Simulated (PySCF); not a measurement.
NMR shielding calculation, with input and output: C$_{7}$H$_{25}$FO$_{4}$Si$_{5}$

- system: C$_{7}$H$_{25}$FO$_{4}$Si$_{5}$, SMILES CO[Si@H]([Si@@H](O)OC)[Si](C)(C)[Si@H](OC)[Si](C)(C)F
- method: GIAO PBE0/6-31G* NMR shielding, non-relativistic, gas phase (PySCF 2.14.0)

The geometry comes from this level: GFN2-xTB. Figures and captions count atoms from 1; the log counts them from 0 in places.

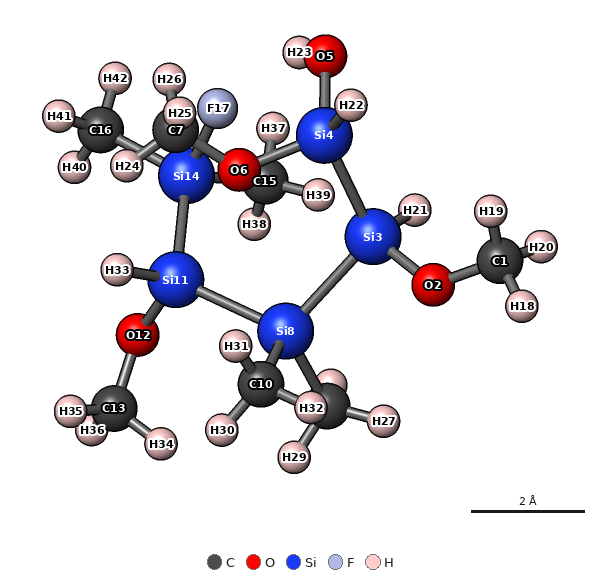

**Figure 1.** The input geometry (ball-and-stick view, seen at a tilt; atoms are numbered from 1 in the order of the input).

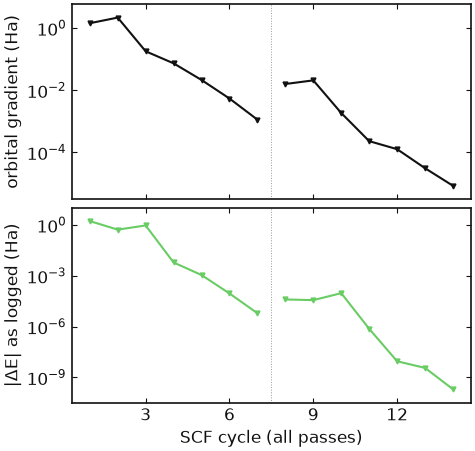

**Figure 2.** Convergence of the self-consistent field: orbital gradient and size of the energy change against the SCF cycle. The dotted line marks the change from a coarse to the final integration grid. The first 7 cycles use a coarse grid, the final grid takes over at cycle 8, and the field converges after 14 cycles in all.

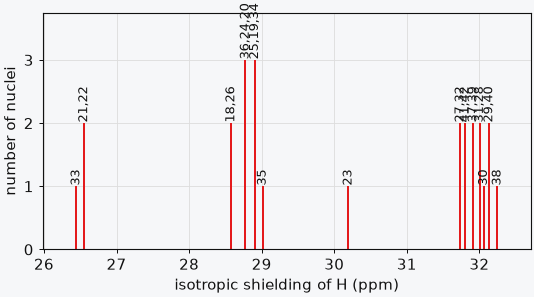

**Figure 3.** Isotropic shieldings of the hydrogen nuclei in this fixed geometry, labelled by atom number; shielding grows to the right, so chemical shift grows to the left. The least shielded is H33 (26.4 ppm), the most shielded H38 (32.2 ppm).

These pictures come from the run below.

The input
```
{"job": {"xc": "PBE0", "basis": "6-31G*", "kind": "nmr", "pop": false}, "charge": 0, "multiplicity": 1}
C      3.341482    -3.021144    -1.892973
O      2.150199    -2.597423    -1.305152
Si     1.599243    -1.070621    -1.092142
Si     2.999014     0.251919     0.137571
O      3.335117     1.717445    -0.490893
O      2.003862     0.355706     1.440802
C      2.160487     1.235112     2.511809
Si    -0.439726    -1.539033    -0.045863
C     -1.670006    -2.397140    -1.262273
C     -0.176539    -2.809419     1.376727
Si    -1.395094     0.431706     0.824370
O     -3.036460     0.434789     0.717444
C     -3.903807    -0.508369     1.256178
Si    -1.050411     2.409729    -0.303691
C     -1.290085     2.294526    -2.192919
C     -1.787394     4.060172     0.320549
F      0.577358     2.683041    -0.191719
H      3.427052    -4.099680    -1.752323
H      4.202689    -2.526690    -1.436863
H      3.338108    -2.799138    -2.962902
H      1.453310    -0.484914    -2.459885
H      4.374596    -0.089457     0.537111
H      2.623733     2.333490    -0.653603
H      1.278535     1.160912     3.147984
H      3.049513     0.980399     3.093689
H      2.260842     2.261974     2.154283
H     -1.166919    -3.176178    -1.827984
H     -2.071027    -1.684594    -1.977548
H     -2.513084    -2.858754    -0.754313
H     -1.102353    -3.086487     1.876085
H      0.488983    -2.390366     2.125677
H      0.283712    -3.720541     1.004570
H     -1.098691     0.560298     2.276247
H     -3.697427    -1.500628     0.849247
H     -3.801184    -0.552491     2.343245
H     -4.926100    -0.222392     1.005719
H     -0.995897     3.211014    -2.697508
H     -2.325447     2.096112    -2.449142
H     -0.689314     1.487227    -2.603580
H     -2.872307     4.044870     0.282815
H     -1.500108     4.244183     1.352627
H     -1.445407     4.907367    -0.270438
```

The first line tells a small driver script what to run in PySCF; the rest is the geometry in Å.

Launched with:
```bash
OMP_NUM_THREADS=1 python <driver script> task.json out
```

Log
```
coarse grid: 36656 points
cycle   1  E = -2128.5268451259  dE =  1.681e+00  |g| = 1.425e+00  |ddm| = 5.688e+00
cycle   2  E = -2128.0014337277  dE =  5.254e-01  |g| = 2.166e+00  |ddm| = 3.684e+00
cycle   3  E = -2128.9256660854  dE = -9.242e-01  |g| = 1.786e-01  |ddm| = 2.570e+00
cycle   4  E = -2128.9317140242  dE = -6.048e-03  |g| = 7.313e-02  |ddm| = 2.435e-01
cycle   5  E = -2128.9328101710  dE = -1.096e-03  |g| = 2.132e-02  |ddm| = 8.927e-02
cycle   6  E = -2128.9328998292  dE = -8.966e-05  |g| = 5.402e-03  |ddm| = 2.595e-02
cycle   7  E = -2128.9329059200  dE = -6.091e-06  |g| = 1.129e-03  |ddm| = 6.021e-03
final grid: 328824 points
cycle   8  E = -2128.7566422524  dE = -3.964e-05  |g| = 1.583e-02  |ddm| = 4.135e-02
cycle   9  E = -2128.7566061615  dE =  3.609e-05  |g| = 2.071e-02  |ddm| = 2.964e-02
cycle  10  E = -2128.7566995378  dE = -9.338e-05  |g| = 1.846e-03  |ddm| = 1.786e-02
cycle  11  E = -2128.7567002705  dE = -7.327e-07  |g| = 2.297e-04  |ddm| = 1.989e-03
cycle  12  E = -2128.7567002794  dE = -8.899e-09  |g| = 1.267e-04  |ddm| = 3.880e-04
cycle  13  E = -2128.7567002830  dE = -3.597e-09  |g| = 3.089e-05  |ddm| = 1.664e-04
cycle  14  E = -2128.7567002832  dE = -1.974e-10  |g| = 8.408e-06  |ddm| = 4.194e-05
converged SCF energy = -2128.7567002832

GIAO shielding tensors (ppm)
atom      isotropic    diamagn.    paramagn.     s11        s22        s33       span
  0 C      142.269     240.914     -98.645    115.510    117.468    193.830     78.321
  1 O      360.991     400.250     -39.259    318.145    375.096    389.732     71.588
  2 Si     394.875     886.952    -492.077    326.335    380.295    477.994    151.659
  3 Si     412.896     885.400    -472.504    388.749    422.595    427.344     38.595
  4 O      284.720     395.832    -111.112    250.734    279.335    324.092     73.358
  5 O      291.731     405.993    -114.261    236.347    293.810    345.036    108.689
  6 C      146.270     243.448     -97.178    117.999    129.357    191.455     73.456
  7 Si     442.128     885.639    -443.511    417.803    430.427    478.154     60.352
  8 C      197.946     253.711     -55.765    190.852    198.841    204.145     13.293
  9 C      196.897     253.917     -57.020    190.443    197.326    202.921     12.478
 10 Si     403.157     886.633    -483.476    329.129    388.552    491.790    162.661
 11 O      357.164     396.198     -39.034    307.877    372.132    391.482     83.605
 12 C      143.166     245.149    -101.983    116.671    120.223    192.605     75.933
 13 Si     361.429     882.718    -521.289    329.464    349.388    405.436     75.971
 14 C      191.184     257.350     -66.166    183.377    189.504    200.671     17.294
 15 C      191.889     251.374     -59.486    181.974    191.180    202.512     20.539
 16 F      386.890     478.776     -91.886    367.339    385.984    407.347     40.007
 17 H       28.575      28.321       0.254     23.742     26.343     35.640     11.898
 18 H       28.912      28.165       0.748     24.326     27.222     35.188     10.861
 19 H       28.797      28.094       0.704     24.689     26.082     35.620     10.931
 20 H       26.535      36.176      -9.640     23.526     26.604     29.475      5.949
 21 H       26.565      30.757      -4.192     22.975     24.231     32.489      9.514
 22 H       30.194      34.247      -4.054     20.749     27.132     42.700     21.951
 23 H       28.780      32.074      -3.294     24.211     28.206     33.924      9.714
 24 H       28.867      28.784       0.082     24.447     26.162     35.991     11.544
 25 H       28.581      30.915      -2.334     24.557     27.106     34.078      9.521
 26 H       31.729      32.669      -0.940     26.505     30.058     38.625     12.120
 27 H       32.006      34.583      -2.577     27.298     30.285     38.435     11.137
 28 H       32.121      32.862      -0.741     27.746     30.031     38.585     10.839
 29 H       32.060      33.101      -1.041     27.572     29.925     38.682     11.109
 30 H       32.000      34.348      -2.348     27.077     30.450     38.473     11.396
 31 H       31.743      32.853      -1.109     26.828     29.974     38.427     11.599
 32 H       26.444      36.316      -9.872     23.451     26.328     29.553      6.102
 33 H       28.936      31.805      -2.870     23.587     29.517     33.702     10.115
 34 H       29.012      30.132      -1.120     25.678     26.164     35.194      9.516
 35 H       28.751      29.684      -0.933     24.183     26.326     35.744     11.561
 36 H       31.901      31.893       0.008     27.819     29.249     38.636     10.817
 37 H       32.248      33.260      -1.013     28.652     29.905     38.187      9.536
 38 H       31.928      37.171      -5.244     27.229     30.808     37.745     10.517
 39 H       32.145      29.835       2.310     27.822     30.095     38.517     10.695
 40 H       31.798      31.066       0.732     27.256     30.172     37.965     10.709
 41 H       31.810      29.314       2.496     27.536     29.623     38.271     10.735
```

Results in brief

- outcome: converged
- total energy: −2128.756700 hartree
- HOMO: −6.58 eV
- LUMO: −0.58 eV
- dipole moment: 2.17 D
- isotropic shielding, C: 142.3 to 197.9 ppm
- isotropic shielding, O: 284.7 to 361.0 ppm
- isotropic shielding, Si: 361.4 to 442.1 ppm
- isotropic shielding, F: 386.9 ppm
- isotropic shielding, H: 26.4 to 32.2 ppm
- hardware: 1 CPU thread, shared host
- wall time: 2.6 min
- peak memory: 2.2 GiB

Hardware: one thread of Arm Neoverse V2. The machine was shared with other jobs.
